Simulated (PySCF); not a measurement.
C₃H₄ClF, SMILES `FC1(Cl)CC1`.

Level of theory: PBE/def2-SVPD (PySCF), at a geometry from GFN2-xTB. No frequency check shows the geometry to be a minimum. GFN2-xTB bond lengths at metals and heavier atoms can be off by up to 0.1 Å and shapes distorted, which carries into these values.

Cartesian coordinates (Å):

```
F1       0.3437    1.5404   -0.0004
C2       0.2230    0.1889   -0.0000
Cl3     -1.4701   -0.2726    0.0001
C4       1.2299   -0.6061   -0.7552
C5       1.2303   -0.6052    0.7554
H6       2.0067   -0.0581   -1.2663
H7       0.8922   -1.4907   -1.2709
H8       0.8928   -1.4891    1.2723
H9       2.0074   -0.0566    1.2654
```

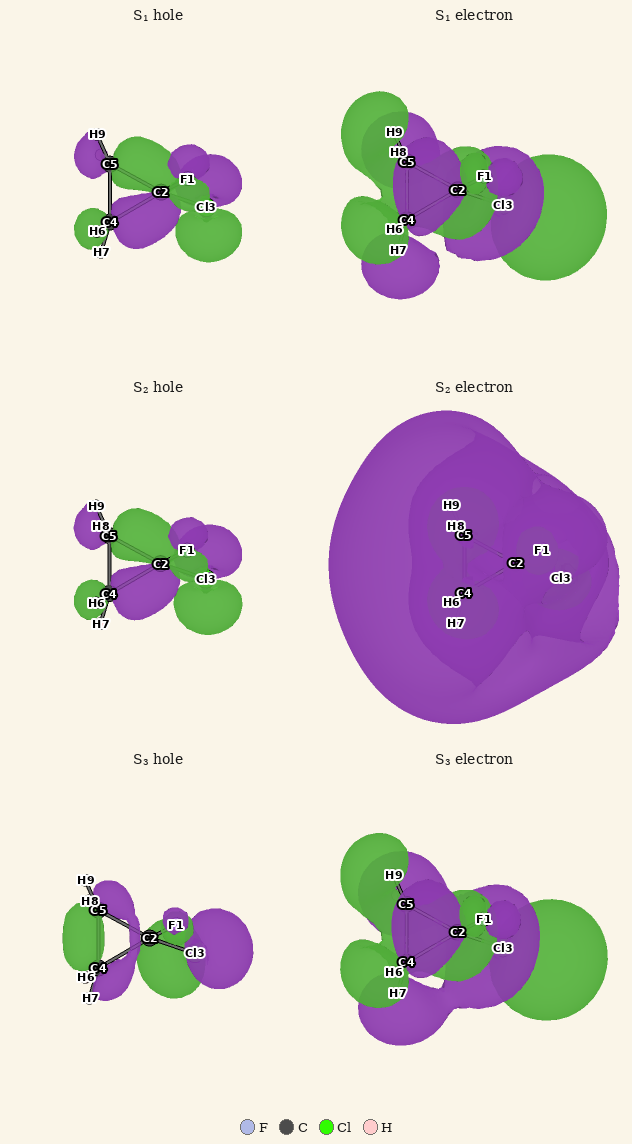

Leading natural transition orbitals (full linear response singlet states).

Q: Describe these excited states.

A: By state:
- S₁: 6.26 eV (198 nm), f = 0.000 (very weak), partly diffuse acceptor orbital; the leading pair carries 100 %; hole on Cl3 (37 %), C2 (18 %) and C4 and C5 (13 % each), electron on Cl3 (48 %), C2 (23 %) and C4 and C5 (6 % each) (atom shares of so diffuse an orbital are rough); their centroids lie 0.6 Å apart.
- S₂: 6.93 eV (179 nm), f = 0.037, diffuse (Rydberg-like) orbital; the leading pair carries 100 %; hole on Cl3 (41 %), C2 (18 %) and C4 and C5 (12 % each), electron on H7 and H8 (16 % each), Cl3 (16 %) and H6 and H9 (11 % each) (atom shares of so diffuse an orbital are rough); their centroids lie 1.5 Å apart.
- S₃: 7.34 eV (169 nm), f = 0.021, partly diffuse acceptor orbital; the leading pair carries 99 %; hole on Cl3 (70 %) and C4 and C5 (8 % each), electron on Cl3 (46 %), C2 (22 %) and C4 and C5 (6 % each) (atom shares of so diffuse an orbital are rough); their centroids lie 0.3 Å apart.

Run time: the PySCF run behind this (9 atoms in its input) needed 3.1 min (wall time) on one thread of Arm Neoverse V1. The host was shared with other jobs, which can slow a run.
